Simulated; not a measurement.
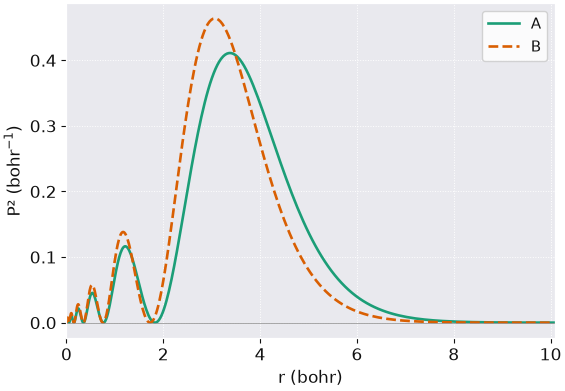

Cf³⁺ (Z = 98, 95 electrons) was computed in two configurations: [Rn] 5f5 6d2 7p2 (high spin); [Rn] 5f8 7p1 (high spin). Theory: scalar-relativistic Kohn-Sham, PBE, spin-polarised, spherical densities, point nucleus (computed with the in-house radial solver).

The plot shows P² of the 7p up orbital in both runs (large components where relativistic).

> Which curve belongs to which run?

A is [Rn] 5f8 7p1 (high spin) (⟨r⟩ = 3.60 bohr, eigenvalue −19.8 eV); B is [Rn] 5f5 6d2 7p2 (high spin) (⟨r⟩ = 3.26 bohr, eigenvalue −23.0 eV). The orbital is smaller where the other electrons screen the nucleus less.

Timing: of two timed runs behind this, the shorter took 0.34 s of wall time and the longer 0.35 s, on one thread (processor not recorded).
